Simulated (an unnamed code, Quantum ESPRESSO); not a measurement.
# honeycomb GaAs, 1 layer in a field-effect set-up, part 3 of 7

How rigid are the bands of honeycomb GaAs, 1 layer under field-effect doping?

Quantum ESPRESSO 7.5; plane-wave DFT, PBE, GBRV ultrasoft pseudopotentials; geometry by the unnamed code with PAW datasets.

So far. Step 3 (Self-consistent run: neutral sheet, no gate): The run needed 20 iterations to bring the estimated error under 1e-07 Ry.

## (6) Band structure: neutral sheet, no gate

The density is frozen and the levels are solved along a path.

The input, g0.bands.in:

```
&control
  prefix = 'g0.bands'
  outdir = './out'
  pseudo_dir = './pseudo'
  calculation = 'bands'
  tefield = .true.
  dipfield = .true.
/
&system
  ibrav = 0
  nat = 2
  ntyp = 2
  ecutwfc = 40
  ecutrho = 200
  occupations = 'smearing'
  smearing = 'fd'
  degauss = 0.004
  edir = 3
  emaxpos = 0.244864
  eopreg = 0.01
  eamp = 0.0
  nbnd = 18
/
&electrons
  conv_thr = 1e-07
  mixing_beta = 0.4
  electron_maxstep = 120
  mixing_mode = 'local-TF'
/
ATOMIC_SPECIES
  As  74.9216  as_pbe_v1.uspp.F.UPF
  Ga  69.7230  ga_pbe_v1.4.uspp.F.UPF
CELL_PARAMETERS angstrom
  4.04681000351849 -0.00000000000000 -0.00000000000000
  -2.02340500175925 3.50464026733601 0.00000000000000
  -0.00000000000000 -0.00000000000000 22.58000000000000
ATOMIC_POSITIONS crystal
  As  0.666666666667 0.333333333333 0.487168838850
  Ga  0.333333333333 0.666666666667 0.512831161150
K_POINTS crystal_b
4
  0.0000000000 0.0000000000 0.0000000000 14
  0.5000000000 0.0000000000 0.0000000000 14
  0.3333333333 0.3333333333 0.0000000000 14
  0.0000000000 0.0000000000 0.0000000000 1
```

Launch:

```bash
cp -r out/g0.save out/g0.bands.save
cp out/g0.xml out/g0.bands.xml
OMP_NUM_THREADS=1 mpirun -n 4 pw.x -nk 4 -in g0.bands.in > g0.bands.out
```

Output:

```text
[banner, memory and clock lines left out]
Program PWSCF v.7.5 starts

          URL

     Presently no symmetry can be used with electric field

     Atomic positions and unit cell read from directory:
     ./out/g0.bands.save/

     G-vector sticks info

     bravais-lattice index     =            0
     lattice parameter (alat)  =       7.6474  a.u.
     unit-cell volume          =    2161.1096 (a.u.)^3
     number of atoms/cell      =            2
     number of atomic types    =            2
     number of electrons       =        24.00
     number of Kohn-Sham states=           18
     kinetic-energy cutoff     =      40.0000  Ry
     charge density cutoff     =     200.0000  Ry
     Exchange-correlation=  SLA  PW   PBX  PBC
                           (   1   4   3   4   0   0   0)

     celldm(1)=   7.647363  celldm(2)=   0.000000  celldm(3)=   0.000000
     celldm(4)=   0.000000  celldm(5)=   0.000000  celldm(6)=   0.000000

     crystal axes: (cart. coord. in units of alat)
               a(1) = (   1.000000  -0.000000  -0.000000 )
               a(2) = (  -0.500000   0.866025   0.000000 )
               a(3) = (  -0.000000  -0.000000   5.579704 )

     reciprocal axes: (cart. coord. in units 2 pi/alat)
               b(1) = (  1.000000  0.577350  0.000000 )
               b(2) = (  0.000000  1.154701  0.000000 )
               b(3) = (  0.000000  0.000000  0.179221 )

     PseudoPot. # 1 for As read from file:
     ./pseudo/as_pbe_v1.uspp.F.UPF
     Pseudo is Ultrasoft + core correction, Zval =  5.0
     Generated by new atomic code, or converted to UPF format
     Using radial grid of  875 points,  6 beta functions with:
                l(1) =   0
                l(2) =   0
                l(3) =   1
                l(4) =   1
                l(5) =   2
                l(6) =   2
     Q(r) pseudized with  8 coefficients,  rinner =    1.300   1.300   1.300
                                                       1.300   1.300

     PseudoPot. # 2 for Ga read from file:
     ./pseudo/ga_pbe_v1.4.uspp.F.UPF
     Pseudo is Ultrasoft + core correction, Zval = 19.0
     Generated by new atomic code, or converted to UPF format
     Using radial grid of  871 points,  6 beta functions with:
                l(1) =   0
                l(2) =   0
                l(3) =   1
                l(4) =   1
                l(5) =   2
                l(6) =   2
     Q(r) pseudized with  8 coefficients,  rinner =    1.250   1.250   1.250
                                                       1.250   1.250

     atomic species   valence    mass     pseudopotential
     As                5.00    74.92160     As( 1.00)
     Ga               19.00    69.72300     Ga( 1.00)

     No symmetry found

   Cartesian axes

     site n.     atom                  positions (alat units)
         1        As     tau(   1) = (   0.5000000   0.2886751   2.7182577  )
         2        Ga     tau(   2) = (  -0.0000000   0.5773503   2.8614458  )

     number of k points=    43  Fermi-Dirac smearing, width (Ry)=  0.0040
                       cart. coord. in units 2pi/alat
        k(    1) = (   0.0000000   0.0000000   0.0000000), wk =   0.0465116
        k(    2) = (   0.0357143   0.0206197   0.0000000), wk =   0.0465116
        k(    3) = (   0.0714286   0.0412393   0.0000000), wk =   0.0465116
        k(    4) = (   0.1071429   0.0618590   0.0000000), wk =   0.0465116
        k(    5) = (   0.1428571   0.0824786   0.0000000), wk =   0.0465116
        k(    6) = (   0.1785714   0.1030983   0.0000000), wk =   0.0465116
        k(    7) = (   0.2142857   0.1237179   0.0000000), wk =   0.0465116
        k(    8) = (   0.2500000   0.1443376   0.0000000), wk =   0.0465116
        k(    9) = (   0.2857143   0.1649572   0.0000000), wk =   0.0465116
        k(   10) = (   0.3214286   0.1855769   0.0000000), wk =   0.0465116
        k(   11) = (   0.3571429   0.2061965   0.0000000), wk =   0.0465116
        k(   12) = (   0.3928571   0.2268162   0.0000000), wk =   0.0465116
        k(   13) = (   0.4285714   0.2474358   0.0000000), wk =   0.0465116
        k(   14) = (   0.4642857   0.2680555   0.0000000), wk =   0.0465116
        k(   15) = (   0.5000000   0.2886751   0.0000000), wk =   0.0465116
        k(   16) = (   0.4880952   0.3092948   0.0000000), wk =   0.0465116
        k(   17) = (   0.4761905   0.3299144   0.0000000), wk =   0.0465116
        k(   18) = (   0.4642857   0.3505341   0.0000000), wk =   0.0465116
        k(   19) = (   0.4523810   0.3711537   0.0000000), wk =   0.0465116
        k(   20) = (   0.4404762   0.3917734   0.0000000), wk =   0.0465116
        k(   21) = (   0.4285714   0.4123930   0.0000000), wk =   0.0465116
        k(   22) = (   0.4166667   0.4330127   0.0000000), wk =   0.0465116
        k(   23) = (   0.4047619   0.4536324   0.0000000), wk =   0.0465116
        k(   24) = (   0.3928571   0.4742520   0.0000000), wk =   0.0465116
        k(   25) = (   0.3809524   0.4948717   0.0000000), wk =   0.0465116
        k(   26) = (   0.3690476   0.5154913   0.0000000), wk =   0.0465116
        k(   27) = (   0.3571429   0.5361110   0.0000000), wk =   0.0465116
        k(   28) = (   0.3452381   0.5567306   0.0000000), wk =   0.0465116
        k(   29) = (   0.3333333   0.5773503   0.0000000), wk =   0.0465116
        k(   30) = (   0.3095238   0.5361110   0.0000000), wk =   0.0465116
        k(   31) = (   0.2857143   0.4948717   0.0000000), wk =   0.0465116
        k(   32) = (   0.2619048   0.4536324   0.0000000), wk =   0.0465116
        k(   33) = (   0.2380952   0.4123930   0.0000000), wk =   0.0465116
        k(   34) = (   0.2142857   0.3711537   0.0000000), wk =   0.0465116
        k(   35) = (   0.1904762   0.3299144   0.0000000), wk =   0.0465116
        k(   36) = (   0.1666667   0.2886751   0.0000000), wk =   0.0465116
        k(   37) = (   0.1428571   0.2474358   0.0000000), wk =   0.0465116
        k(   38) = (   0.1190476   0.2061965   0.0000000), wk =   0.0465116
        k(   39) = (   0.0952381   0.1649572   0.0000000), wk =   0.0465116
        k(   40) = (   0.0714286   0.1237179   0.0000000), wk =   0.0465116
        k(   41) = (   0.0476190   0.0824786   0.0000000), wk =   0.0465116
        k(   42) = (   0.0238095   0.0412393   0.0000000), wk =   0.0465116
        k(   43) = (   0.0000000   0.0000000   0.0000000), wk =   0.0465116

     Dense  grid:   103165 G-vectors     FFT dimensions: (  36,  36, 200)

     Smooth grid:    74043 G-vectors     FFT dimensions: (  32,  32, 180)

     The potential is recalculated from file :
     ./out/g0.bands.save/charge-density

     negative rho (up, down):  5.452E-04 0.000E+00

     Adding external electric field

[...]
2.5269   3.3733

          k = 0.3214 0.1856 0.0000 (  9211 PWs)   bands (ev):

   -97.3081 -97.2030 -97.2030 -17.7046 -17.6367 -17.6206 -17.5838 -17.5610
   -13.5438  -8.0608  -4.5307  -4.4255  -1.0220  -0.0620   2.0811   2.7330
     2.7902   3.6360

          k = 0.3571 0.2062 0.0000 (  9208 PWs)   bands (ev):

   -97.3081 -97.2030 -97.2030 -17.7057 -17.6363 -17.6199 -17.5846 -17.5583
   -13.3849  -8.4316  -4.6387  -4.2577  -1.1623  -0.2335   2.2447   3.0166
     3.0830   3.8920

          k = 0.3929 0.2268 0.0000 (  9234 PWs)   bands (ev):

   -97.3081 -97.2031 -97.2030 -17.7068 -17.6357 -17.6194 -17.5852 -17.5561
   -13.2369  -8.7477  -4.7251  -4.0924  -1.3035  -0.3952   2.4551   3.3297
     3.4038   4.1119

          k = 0.4286 0.2474 0.0000 (  9226 PWs)   bands (ev):

   -97.3081 -97.2031 -97.2030 -17.7078 -17.6352 -17.6190 -17.5857 -17.5543
   -13.1135  -8.9927  -4.7881  -3.9475  -1.4316  -0.5228   2.6947   3.6576
     3.7508   4.1788

          k = 0.4643 0.2681 0.0000 (  9240 PWs)   bands (ev):

   -97.3081 -97.2031 -97.2031 -17.7085 -17.6348 -17.6188 -17.5859 -17.5532
   -13.0305  -9.1493  -4.8263  -3.8455  -1.5250  -0.6027   2.9247   3.8607
     4.1167   4.1967

          k = 0.5000 0.2887 0.0000 (  9234 PWs)   bands (ev):

   -97.3081 -97.2031 -97.2031 -17.7087 -17.6347 -17.6187 -17.5860 -17.5528
   -13.0010  -9.2034  -4.8391  -3.8083  -1.5597  -0.6296   3.0389   3.8133
     4.4093   4.5243

          k = 0.4881 0.3093 0.0000 (  9220 PWs)   bands (ev):

   -97.3080 -97.2031 -97.2030 -17.7086 -17.6347 -17.6188 -17.5860 -17.5529
   -12.9985  -9.2027  -4.8728  -3.7981  -1.5479  -0.5997   3.0388   3.8177
     4.3784   4.5293

          k = 0.4762 0.3299 0.0000 (  9228 PWs)   bands (ev):

   -97.3081 -97.2031 -97.2031 -17.7082 -17.6348 -17.6189 -17.5859 -17.5531
   -12.9909  -9.2008  -4.9669  -3.7712  -1.5178  -0.5081   3.0370   3.8307
     4.2638   4.5409

          k = 0.4643 0.3505 0.0000 (  9222 PWs)   bands (ev):

   -97.3081 -97.2031 -97.2030 -17.7076 -17.6349 -17.6191 -17.5857 -17.5534
   -12.9785  -9.1979  -5.1053  -3.7342  -1.4812  -0.3526   3.0297   3.8520
     4.0945   4.5551

          k = 0.4524 0.3712 0.0000 (  9214 PWs)   bands (ev):

   -97.3081 -97.2031 -97.2030 -17.7068 -17.6351 -17.6194 -17.5856 -17.5538
   -12.9616  -9.1945  -5.2708  -3.6923  -1.4485  -0.1353   3.0090   3.8777
     3.9291   4.5866

          k = 0.4405 0.3918 0.0000 (  9228 PWs)   bands (ev):

   -97.3081 -97.2031 -97.2030 -17.7059 -17.6353 -17.6197 -17.5853 -17.5543
   -12.9406  -9.1914  -5.4494  -3.6479  -1.4246   0.1360   2.9633   3.7854
     3.9227   4.6309

          k = 0.4286 0.4124 0.0000 (  9232 PWs)   bands (ev):

   -97.3081 -97.2031 -97.2031 -17.7048 -17.6355 -17.6200 -17.5851 -17.5549
   -12.9163  -9.1892  -5.6301  -3.6017  -1.4103   0.4511   2.8841   3.7021
     3.9664   4.6865

          k = 0.4167 0.4330 0.0000 (  9226 PWs)   bands (ev):

   -97.3081 -97.2031 -97.2030 -17.7038 -17.6358 -17.6204 -17.5848 -17.5555
   -12.8894  -9.1887  -5.8042  -3.5544  -1.4049   0.7990   2.7767   3.6716
     4.0163   4.7612

          k = 0.4048 0.4536 0.0000 (  9228 PWs)   bands (ev):

   -97.3081 -97.2031 -97.2031 -17.7028 -17.6360 -17.6207 -17.5845 -17.5561
   -12.8609  -9.1908  -5.9651  -3.5064  -1.4076   1.1689   2.6587   3.6817
     4.0698   4.8265

          k = 0.3929 0.4743 0.0000 (  9232 PWs)   bands (ev):

   -97.3081 -97.2031 -97.2031 -17.7018 -17.6362 -17.6209 -17.5842 -17.5567
   -12.8321  -9.1959  -6.1076  -3.4588  -1.4171   1.5471   2.5512   3.7172
     4.1232   4.8855

          k = 0.3810 0.4949 0.0000 (  9214 PWs)   bands (ev):

   -97.3080 -97.2031 -97.2030 -17.7010 -17.6363 -17.6211 -17.5840 -17.5571
   -12.8044  -9.2039  -6.2274  -3.4133  -1.4321   1.9033   2.4857   3.7641
     4.1728   4.8814

          k = 0.3690 0.5155 0.0000 (  9206 PWs)   bands (ev):

   -97.3080 -97.2030 -97.2030 -17.7003 -17.6364 -17.6213 -17.5838 -17.5575
   -12.7796  -9.2143  -6.3219  -3.3722  -1.4503   2.1295   2.5622   3.8054
     4.2188   4.8077

          k = 0.3571 0.5361 0.0000 (  9210 PWs)   bands (ev):

   -97.3081 -97.2031 -97.2030 -17.6999 -17.6365 -17.6214 -17.5837 -17.5578
   -12.7594  -9.2253  -6.3893  -3.3384  -1.4688   2.1604   2.8216   3.8229
     4.2783   4.7424

          k = 0.3452 0.5567 0.0000 (  9218 PWs)   bands (ev):

   -97.3081 -97.2031 -97.2030 -17.6996 -17.6365 -17.6215 -17.5836 -17.5579
   -12.7458  -9.2343  -6.4291  -3.3154  -1.4833   2.1453   3.0592   3.8246
     4.3770   4.6823

          k = 0.3333 0.5774 0.0000 (  9240 PWs)   bands (ev):

   -97.3081 -97.2031 -97.2031 -17.6996 -17.6365 -17.6216 -17.5836 -17.5580
   -12.7409  -9.2382  -6.4422  -3.3070  -1.4892   2.1376   3.1452   3.8366
     4.4639   4.6281

          k = 0.3095 0.5361 0.0000 (  9208 PWs)   bands (ev):

   -97.3081 -97.2030 -97.2030 -17.6998 -17.6366 -17.6215 -17.5836 -17.5579
   -12.7637  -9.2153  -6.3938  -3.3457  -1.4574   2.1680   2.9562   3.6284
     4.3212   4.5794

          k = 0.2857 0.4949 0.0000 (  9224 PWs)   bands (ev):

   -97.3080 -97.2031 -97.2031 -17.7004 -17.6367 -17.6212 -17.5838 -17.5577
   -12.8366  -9.1297  -6.2606  -3.4641  -1.3516   2.2095   2.6778   3.2300
     3.9423   4.4543

          k = 0.2619 0.4536 0.0000 (  9226 PWs)   bands (ev):

   -97.3081 -97.2031 -97.2031 -17.7010 -17.6371 -17.6209 -17.5839 -17.5578
   -12.9586  -8.9655  -6.0603  -3.6464  -1.1773   2.0684   2.5226   2.9411
     3.5498   3.9943

          k = 0.2381 0.4124 0.0000 (  9246 PWs)   bands (ev):

   -97.3081 -97.2031 -97.2031 -17.7014 -17.6376 -17.6207 -17.5839 -17.5586
   -13.1191  -8.7202  -5.8089  -3.8654  -0.9578   1.7740   2.2619   2.9921
     3.1874   3.5715

          k = 0.2143 0.3712 0.0000 (  9234 PWs)   bands (ev):

   -97.3081 -97.2031 -97.2030 -17.7017 -17.6380 -17.6207 -17.5836 -17.5600
   -13.3033  -8.4006  -5.5202  -4.0964  -0.7231   1.4680   1.9466   2.8553
     3.0833   3.1984

          k = 0.1905 0.3299 0.0000 (  9240 PWs)   bands (ev):

   -97.3081 -97.2031 -97.2030 -17.7018 -17.6382 -17.6210 -17.5830 -17.5620
   -13.4964  -8.0177  -5.2071  -4.3204  -0.5098   1.1843   1.6708   2.5786
     2.8411   2.9042

          k = 0.1667 0.2887 0.0000 (  9234 PWs)   bands (ev):

   -97.3081 -97.2031 -97.2030 -17.7020 -17.6380 -17.6217 -17.5823 -17.5646
   -13.6862  -7.5846  -4.8824  -4.5221  -0.3643   0.9344   1.4617   2.3372
     2.5546   2.6705

          k = 0.1429 0.2474 0.0000 (  9227 PWs)   bands (ev):

   -97.3081 -97.2031 -97.2030 -17.7025 -17.6373 -17.6228 -17.5813 -17.5674
   -13.8635  -7.1180  -4.6869  -4.5587  -0.3363   0.7234   1.3374   2.1163
     2.2991   2.5270

          k = 0.1190 0.2062 0.0000 (  9241 PWs)   bands (ev):

   -97.3081 -97.2031 -97.2030 -17.7033 -17.6361 -17.6242 -17.5803 -17.5701
   -14.0216  -6.6459  -4.7870  -4.2536  -0.4499   0.5471   1.3019   1.9151
     2.0787   2.4610

          k = 0.0952 0.1650 0.0000 (  9235 PWs)   bands (ev):

   -97.3081 -97.2031 -97.2030 -17.7045 -17.6345 -17.6258 -17.5792 -17.5725
   -14.1559  -6.2240  -4.7742  -3.9805  -0.6942   0.3973   1.3392   1.7431
     1.8966   2.4211

          k = 0.0714 0.1237 0.0000 (  9251 PWs)   bands (ev):

   -97.3081 -97.2031 -97.2030 -17.7059 -17.6328 -17.6274 -17.5783 -17.5744
   -14.2630  -5.9412  -4.5691  -3.7542  -1.0506   0.2731   1.4267   1.6069
     1.7544   2.3111

          k = 0.0476 0.0825 0.0000 (  9275 PWs)   bands (ev):

   -97.3081 -97.2032 -97.2031 -17.7072 -17.6313 -17.6287 -17.5775 -17.5758
   -14.3409  -5.8208  -4.1685  -3.5859  -1.4952   0.1792   1.4970   1.5493
     1.6548   1.9747

          k = 0.0238 0.0412 0.0000 (  9293 PWs)   bands (ev):

   -97.3081 -97.2032 -97.2031 -17.7082 -17.6303 -17.6296 -17.5771 -17.5766
   -14.3882  -5.7866  -3.7045  -3.4828  -1.9593   0.1208   1.4433   1.5819
     1.6562   1.7636

          k = 0.0000 0.0000 0.0000 (  9307 PWs)   bands (ev):

   -97.3081 -97.2032 -97.2032 -17.7085 -17.6299 -17.6299 -17.5769 -17.5769
   -14.4040  -5.7806  -3.4481  -3.4481  -2.2131   0.1010   1.4236   1.5643
     1.6947   1.6947

     XML data file, pseudopotentials, collected wavefunctions

[key lines of the parts left out:]
Dipole field          0.0007 Ry au,
```

This step gave:

* valence top, on the run's zero: -3.307 eV
* conduction bottom, on the run's zero: -2.213 eV

Band numbers count within the set of bands kept for display. The electronic bands at the labelled points (eV, zero at the highest filled level of the SCF mesh; v1 is the highest filled band, c1 the lowest empty one):

```tsv
point	v3	v2	v1	c1	c2	c3	c4
Γ	-2.47	-0.14	-0.14	1.09	3.41	4.73	4.87
M	-5.90	-1.53	-0.50	1.75	2.68	6.35	7.12
K	-5.93	-3.13	0.00	1.82	5.45	6.45	7.14
Γ	-2.47	-0.14	-0.14	1.09	3.41	4.73	4.87
```

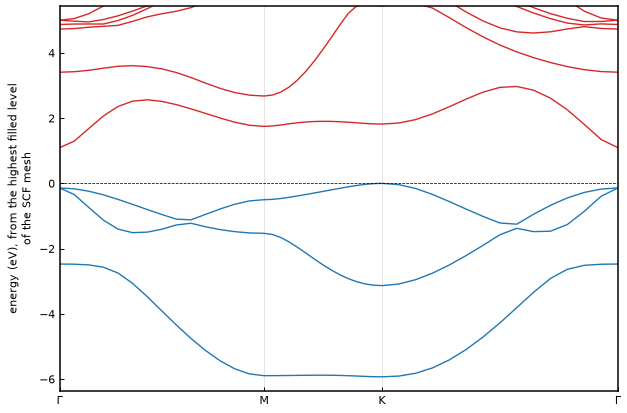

Electronic bands along the path; lines of filled and empty bands in two colours.

Along this path the valence top lies at K and the conduction bottom at Γ.

[end of part 3 of 7]

[Logs are printed without paths, hosts, clocks, repeated set-up lines and the standing remarks that a program may print on its own settings, such as how far it seeks lower states.]

[Hosts, paths, dates, database ids (printed as entryN), source tags and the programs' standing remarks are cut or masked in the printed files.]

[Maps of the electrostatic potential energy from the unnamed code leave out the sawtooth potential of an applied field or a dipole correction, so their vacuum need not be flat; planar profiles and work functions include it.]
